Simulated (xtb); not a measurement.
**Run report: CH3FSSi, frequency calculation**

- system: CH3FSSi, SMILES FC1[SiH2]S1
- method: GFN2-xTB (xtb 6.7.1)

The geometry was optimised with GFN2-xTB.

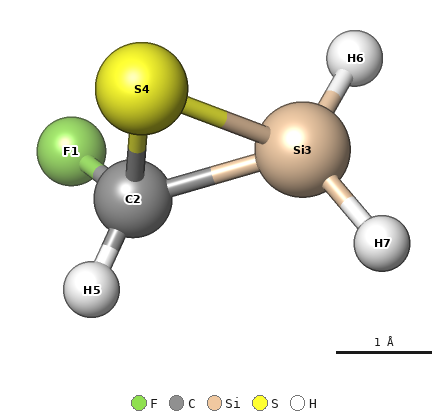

Figure 1. The structure (ball-and-stick view, seen at a tilt; atoms are numbered from 1 in the order of the input). Bond lengths as drawn: C–F 1.36 Å, C–H 1.08 Å, C–S 1.85 Å, C–Si 1.89 Å, H–Si 1.45 Å and S–Si 2.13 Å.

### Input (geom.xyz)
```
7
CH3FSSi
F     -1.89060     0.12003     0.43014
C     -0.79475     0.15668    -0.37391
Si     0.92008    -0.01965     0.39168
S     -0.07036    -1.50210    -0.77126
H     -1.03297     0.73006    -1.26325
H      0.94136    -0.24136     1.82002
H      1.98844     0.68835    -0.27922
```

### File detailed.inp
```
$symmetry
   desy=0.1
$end
```

Machine: 1 thread of Intel Xeon @ 2.70GHz, 189 GiB of memory available, shared host.

Launch command:
```bash
xtb --input detailed.inp --hess --gfn2 -u 0 -- geom.xyz > geom.out
```

### Log
```
* xtb version 6.7.1
   ID    Z sym.   atoms
    1    9 F      1
    2    6 C      2
    3   14 Si     3
    4   16 S      4
    5    1 H      5-7

           -------------------------------------------------
          |                Calculation Setup                |
           -------------------------------------------------

          program call               : xtb --input detailed.inp --hess --gfn2 -u 0 -- geom.xyz
          coordinate file            : geom.xyz
          omp threads                :                     1

           -------------------------------------------------
          |                 G F N 2 - x T B                 |
           -------------------------------------------------

      * Hamiltonian:
        H0-scaling (s, p, d)           1.850000    2.230000    2.230000
        zeta-weighting                 0.500000
      * Dispersion:
        s8                             2.700000
        a1                             0.520000
        a2                             5.000000
        s9                             5.000000
      * Repulsion:
        kExp                           1.500000    1.000000
        rExp                           1.000000
      * Coulomb:
        alpha                          2.000000
        third order                    shell-resolved
        anisotropic                    true
        a3                             3.000000
        a5                             4.000000
        cn-shift                       1.200000
        cn-exp                         4.000000
        max-rad                        5.000000

          ...................................................
          :                      SETUP                      :
          :.................................................:
          :  # basis functions                  31          :
          :  # atomic orbitals                  29          :
          :  # shells                           13          :
          :  # electrons                        24          :
          :  max. iterations                   250          :
          :  Hamiltonian                  GFN2-xTB          :
          :  restarted?                      false          :
          :  GBSA solvation                  false          :
          :  PC potential                    false          :
          :  electronic temp.          300.0000000     K    :
          :  accuracy                    1.0000000          :
          :  -> integral cutoff          0.2500000E+02      :
          :  -> integral neglect         0.1000000E-07      :
          :  -> SCF convergence          0.1000000E-05 Eh   :
          :  -> wf. convergence          0.1000000E-03 e    :
          :  Broyden damping             0.4000000          :
          :  net charge                          0          :
          :  unpaired electrons                  0          :
          ...................................................

 iter      E             dE          RMSdq      gap      omega  full diag
   1    -13.3240697 -0.133241E+02  0.840E+00    4.35       0.0  T
   2    -13.4134342 -0.893645E-01  0.415E+00    3.07       1.0  T
   3    -13.4254777 -0.120435E-01  0.321E+00    3.88       1.0  T
   4    -13.4224186  0.305912E-02  0.163E+00    3.36       1.0  T
   5    -13.4316198 -0.920121E-02  0.894E-01    3.65       1.0  T
   6    -13.4321531 -0.533365E-03  0.196E-01    3.68       1.0  T
   7    -13.4322931 -0.139934E-03  0.130E-01    3.62       1.0  T
   8    -13.4323048 -0.116902E-04  0.344E-02    3.63       1.1  T
   9    -13.4323054 -0.681791E-06  0.177E-02    3.63       2.1  T
  10    -13.4323056 -0.102721E-06  0.490E-03    3.63       7.7  T
  11    -13.4323056 -0.297073E-07  0.125E-03    3.63      30.3  T
  12    -13.4323056 -0.366157E-08  0.416E-04    3.63      90.9  T
  13    -13.4323056 -0.151040E-09  0.161E-04    3.63     235.4  T

   *** convergence criteria satisfied after 13 iterations ***

         #    Occupation            Energy/Eh            Energy/eV
      -------------------------------------------------------------
         1        2.0000           -0.8211548             -22.3448
       ...           ...                  ...                  ...
         6        2.0000           -0.5295466             -14.4097
         7        2.0000           -0.5198546             -14.1460
         8        2.0000           -0.4771694             -12.9844
         9        2.0000           -0.4677455             -12.7280
        10        2.0000           -0.4338950             -11.8069
        11        2.0000           -0.4001874             -10.8897
        12        2.0000           -0.3871785             -10.5357 (HOMO)
        13                         -0.2536547              -6.9023 (LUMO)
        14                         -0.2178146              -5.9270
        15                         -0.2066150              -5.6223
        16                         -0.1730659              -4.7094
        17                         -0.1481832              -4.0323
       ...                                ...                  ...
        29                          0.6784129              18.4606
      -------------------------------------------------------------
                  HL-Gap            0.1335238 Eh            3.6334 eV
             Fermi-level           -0.3204166 Eh           -8.7190 eV

 SCC (total)                   0 d,  0 h,  0 min,  0.009 sec
 SCC setup                      ...        0 min,  0.000 sec (  1.271%)
 Dispersion                     ...        0 min,  0.000 sec (  0.473%)
 classical contributions        ...        0 min,  0.000 sec (  0.203%)
 integral evaluation            ...        0 min,  0.001 sec ( 15.717%)
 iterations                     ...        0 min,  0.005 sec ( 52.516%)
 molecular gradient             ...        0 min,  0.003 sec ( 28.543%)
 printout                       ...        0 min,  0.000 sec (  1.156%)

         :::::::::::::::::::::::::::::::::::::::::::::::::::::
         ::                     SUMMARY                     ::
         :::::::::::::::::::::::::::::::::::::::::::::::::::::
         :: total energy             -13.356475129683 Eh    ::
         :: gradient norm              0.000022169655 Eh/a0 ::
         :: HOMO-LUMO gap              3.633368140303 eV    ::
         ::.................................................::
         :: SCC energy               -13.432304552414 Eh    ::
         :: -> isotropic ES            0.031722241339 Eh    ::
         :: -> anisotropic ES         -0.001156988277 Eh    ::
         :: -> anisotropic XC         -0.000687419300 Eh    ::
         :: -> dispersion             -0.004066592651 Eh    ::
         :: repulsion energy           0.075829422730 Eh    ::
         :: add. restraining           0.000000000000 Eh    ::
         :: total charge              -0.000000000000 e     ::
         :::::::::::::::::::::::::::::::::::::::::::::::::::::

           -------------------------------------------------
          |                Numerical Hessian                |
           -------------------------------------------------
step length          :   0.00500
SCC accuracy         :   0.30000
Hessian scale factor :   1.00000
frozen atoms in %    :   0.00000    0
RMS gradient         :   0.00002
estimated CPU  time      0.00 min

writing file <hessian>.

 projected vibrational frequencies (cm⁻¹)
eigval :       -0.00    -0.00    -0.00    -0.00     0.00     0.00
eigval :      250.50   313.19   422.33   482.41   508.50   554.30
eigval :      596.51   707.79   775.23   937.10  1083.91  1244.99
eigval :     2407.00  2419.20  3006.58
           -------------------------------------------------
          |                Property Printout                |
           -------------------------------------------------

    * Orbital Energies and Occupations

         #    Occupation            Energy/Eh            Energy/eV
      -------------------------------------------------------------
         1        2.0000           -0.8211547             -22.3448
         2        2.0000           -0.7791435             -21.2016
         3        2.0000           -0.6863462             -18.6764
         4        2.0000           -0.6033267             -16.4174
         5        2.0000           -0.5523503             -15.0302
         6        2.0000           -0.5295467             -14.4097
         7        2.0000           -0.5198545             -14.1460
         8        2.0000           -0.4771691             -12.9844
         9        2.0000           -0.4677455             -12.7280
        10        2.0000           -0.4338953             -11.8069
        11        2.0000           -0.4001874             -10.8897
        12        2.0000           -0.3871790             -10.5357 (HOMO)
        13                         -0.2536543              -6.9023 (LUMO)
        14                         -0.2178141              -5.9270
        15                         -0.2066151              -5.6223
        16                         -0.1730655              -4.7094
        17                         -0.1481829              -4.0323
        18                         -0.1303789              -3.5478
        19                         -0.0321747              -0.8755
        20                         -0.0103877              -0.2827
        21                          0.0127397               0.3467
        22                          0.0332034               0.9035
        23                          0.1091589               2.9704
       ...                                ...                  ...
        29                          0.6784133              18.4606
      -------------------------------------------------------------
                  HL-Gap            0.1335248 Eh            3.6334 eV
             Fermi-level           -0.3204166 Eh           -8.7190 eV

     #   Z          covCN         q      C6AA      α(0)
     1   9 F        0.792    -0.236    11.610     4.025
     2   6 C        3.550     0.075    20.271     6.581
     3  14 Si       3.601     0.462    99.028    19.113
     4  16 S        1.848    -0.278   153.067    20.824
     5   1 H        0.925     0.044     2.399     2.422
     6   1 H        0.923    -0.026     3.549     2.946
     7   1 H        0.922    -0.040     3.865     3.075

 Mol. C6AA /au·bohr⁶  :       1244.806138
 Mol. C8AA /au·bohr⁸  :      51022.632414
 Mol. α(0) /au        :         58.984831

Wiberg/Mayer (AO) data.
largest (>0.10) Wiberg bond orders for each atom

 ---------------------------------------------------------------------------
     #   Z sym  total        # sym  WBO       # sym  WBO       # sym  WBO
 ---------------------------------------------------------------------------
     1   9 F    1.062 --     2 C    0.969
     2   6 C    3.827 --     5 H    0.972     1 F    0.969     4 S    0.968
                             3 Si   0.850
     3  14 Si   3.701 --     4 S    1.082     6 H    0.872     7 H    0.869
                             2 C    0.850
     4  16 S    2.197 --     3 Si   1.082     2 C    0.968
     5   1 H    0.998 --     2 C    0.972
     6   1 H    0.999 --     3 Si   0.872
     7   1 H    0.998 --     3 Si   0.869
 ---------------------------------------------------------------------------

Topologies differ in total number of bonds
Writing topology from bond orders to xtbtopo.mol

molecular dipole:
                 x           y           z       tot (Debye)
 q only:        1.287       0.762       0.331
   full:        1.272       1.035       0.426       4.307
molecular quadrupole (traceless):
                xx          xy          yy          xz          yz          zz
 q only:       -0.552      -0.408      -1.010       2.145      -1.950       1.562
  q+dip:       -0.442       0.086      -2.758       3.144      -4.210       3.200
   full:        0.399      -0.695      -2.408       3.471      -3.533       2.009

           -------------------------------------------------
          |               Frequency Printout                |
           -------------------------------------------------
Molecule has no symmetry elements
It seems to be the C1 point group
 projected vibrational frequencies (cm⁻¹)
eigval :       -0.00    -0.00    -0.00    -0.00     0.00     0.00
eigval :      250.50   313.19   422.33   482.41   508.50   554.30
eigval :      596.51   707.79   775.23   937.10  1083.91  1244.99
eigval :     2407.00  2419.20  3006.58
 reduced masses (amu)
   1: 23.53   2: 25.44   3: 26.63   4: 21.57   5: 24.02   6: 22.25   7: 17.58   8: 19.90
   9:  6.19  10:  9.23  11: 18.93  12:  5.12  13: 17.66  14:  3.21  15: 14.55  16:  4.73
  17: 13.31  18:  3.09  19:  1.83  20:  1.98  21:  1.80
 IR intensities (km·mol⁻¹)
   1:  6.39   2:  1.41   3:  3.42   4:  0.30   5:  1.54   6:  0.25   7:  8.29   8:  5.54
   9:  4.16  10: 67.53  11: 70.19  12: 88.51  13: 37.74  14:102.59  15:143.33  16: 39.71
  17: 84.47  18: 31.70  19:187.72  20:208.09  21: 12.76
 Raman intensities (Ä⁴*amu⁻¹)
   1:  0.00   2:  0.00   3:  0.00   4:  0.00   5:  0.00   6:  0.00   7:  0.00   8:  0.00
   9:  0.00  10:  0.00  11:  0.00  12:  0.00  13:  0.00  14:  0.00  15:  0.00  16:  0.00
  17:  0.00  18:  0.00  19:  0.00  20:  0.00  21:  0.00
 output can be read by thermo (or use thermo option).
 writing <g98.out> molden fake output.
 recommended (thermochemical) frequency scaling factor: 1.0
           -------------------------------------------------
          |             Thermodynamic Functions             |
           -------------------------------------------------

c1  symmetry found (for desy threshold:  0.10E+00) used in thermo

          ...................................................
          :                      SETUP                      :
          :.................................................:
          :  # frequencies                          15      :
          :  # imaginary freq.                       0      :
          :  linear?                             false      :
          :  only rotor calc.                    false      :
          :  symmetry                               c1      :
          :  rotational number                       1      :
          :  scaling factor                  1.0000000      :
          :  rotor cutoff                   50.0000000 cm⁻¹ :
          :  imag. cutoff                  -20.0000000 cm⁻¹ :
          :.................................................:

    mode    ω/cm⁻¹     T·S(HO)/kcal·mol⁻¹    T·S(FR)/kcal·mol⁻¹   T·S(vib)
   ------------------------------------------------------------------------
       1    250.50    -0.51492 ( 99.84%)    -0.57902 (  0.16%)    -0.51502
   ------------------------------------------------------------------------

   temp. (K)  partition function   enthalpy   heat capacity  entropy
                                   cal/mol     cal/K/mol   cal/K/mol   J/K/mol
 298.15  VIB   3.13                 1421.467     11.955      7.037
         ROT  0.994E+05              888.752      2.981     25.848
         INT  0.311E+06             2310.219     14.936     32.884
         TR   0.884E+27             1481.254      4.968     39.521
         TOT                        3791.4732    19.9038    72.4059   302.9464

       T/K    H(0)-H(T)+PV         H(T)/Eh          T*S/Eh         G(T)/Eh
   ------------------------------------------------------------------------
    298.15    0.604210E-02    0.418311E-01    0.344024E-01    0.742868E-02
   ------------------------------------------------------------------------

         :::::::::::::::::::::::::::::::::::::::::::::::::::::
         ::                  THERMODYNAMIC                  ::
         :::::::::::::::::::::::::::::::::::::::::::::::::::::
         :: total free energy         -13.349046449891 Eh   ::
         ::.................................................::
         :: total energy              -13.356475129719 Eh   ::
         :: zero point energy           0.035788975133 Eh   ::
         :: G(RRHO) w/o ZPVE           -0.028360295306 Eh   ::
         :: G(RRHO) contrib.            0.007428679827 Eh   ::
         :::::::::::::::::::::::::::::::::::::::::::::::::::::

           -------------------------------------------------
          | TOTAL ENERGY              -13.356475129719 Eh   |
          | TOTAL ENTHALPY            -13.314644057483 Eh   |
          | TOTAL FREE ENERGY         -13.349046449891 Eh   |
          | GRADIENT NORM               0.000022582824 Eh/α |
          | HOMO-LUMO GAP               3.633393921808 eV   |
           -------------------------------------------------

------------------------------------------------------------------------
------------------------------------------------------------------------
 total:
 *  cpu-time:     0 d,  0 h,  0 min,  0.293 sec
 * ratio c/w:     1.000 speedup
 SCF:
 *  cpu-time:     0 d,  0 h,  0 min,  0.009 sec
 * ratio c/w:     1.000 speedup
 analytical hessian:
 *  cpu-time:     0 d,  0 h,  0 min,  0.268 sec
 * ratio c/w:     1.000 speedup
```

### File vibspectrum
```
$vibrational spectrum
#  mode     symmetry     wave number   IR intensity    selection rules
#                         cm**(-1)      (km*mol⁻¹)        IR
     1                      -0.00         0.00000          -
     2                      -0.00         0.00000          -
     3                      -0.00         0.00000          -
     4                      -0.00         0.00000          -
     5                       0.00         0.00000          -
     6                       0.00         0.00000          -
     7        a            250.50         8.29369         YES
     8        a            313.19         5.53919         YES
     9        a            422.33         4.15556         YES
    10        a            482.41        67.53220         YES
    11        a            508.50        70.19408         YES
    12        a            554.30        88.50763         YES
    13        a            596.51        37.73629         YES
    14        a            707.79       102.59354         YES
    15        a            775.23       143.33269         YES
    16        a            937.10        39.70550         YES
    17        a           1083.91        84.47253         YES
    18        a           1244.99        31.69871         YES
    19        a           2407.00       187.71664         YES
    20        a           2419.20       208.08605         YES
    21        a           3006.58        12.75629         YES
$end
```

### Standard error
```
normal termination of xtb
```

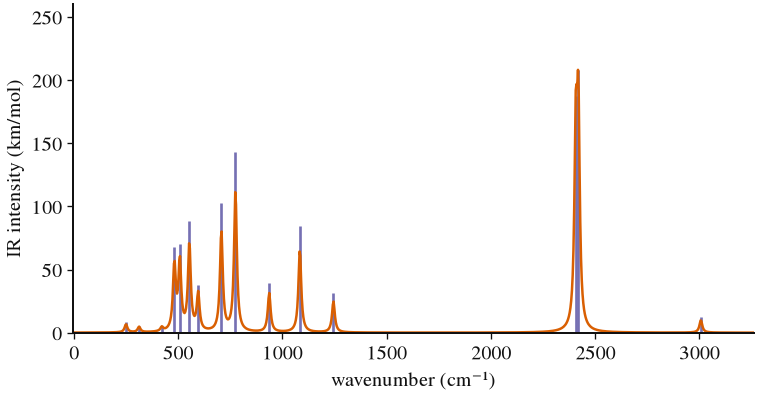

Figure 2. Harmonic infrared spectrum, unscaled: sticks (degenerate modes added up, dark ones marked on the axis) with a Lorentzian envelope of 16 cm⁻¹ full width, scaled to the tallest stick. 15 modes from 250 to 3007 cm⁻¹, none imaginary. The strongest line is at 2419 cm⁻¹ (208 km/mol). All modes, in cm⁻¹ (km/mol): 250 (8.3), 313 (5.5), 422 (4.2), 482 (68), 508 (70), 554 (89), 597 (38), 708 (103), 775 (143), 937 (40), 1084 (84), 1245 (32), 2407 (188), 2419 (208), 3007 (12.8).

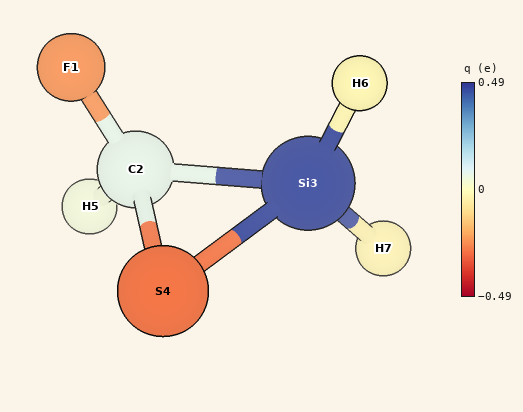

Figure 3. Mulliken charges, as the colour of each atom (ball-and-stick view, seen at a tilt; atoms are numbered from 1 in the order of the input). By element: F −0.24, C +0.07, Si +0.46, S −0.28 and H −0.04 to +0.04 e.

### Key numbers

- outcome: converged
- electrons treated: 24
- total energy: −13.356475 hartree
- dispersion energy: −0.004067 hartree
- basis functions: 31
- HOMO: −10.54 eV
- LUMO: −6.90 eV
- zero-point energy: 0.035789 hartree
- dipole moment: 4.31 D
- wavenumbers, lowest and highest: 250 and 3007 cm⁻¹
- peak memory: 0.072 GiB

### Remarks

Settings chosen away from the usual ones: method = gfn2-xtb; task = frequencies; x = {"symmetry_threshold": 0.1}; geo = {"prev": "A"}.
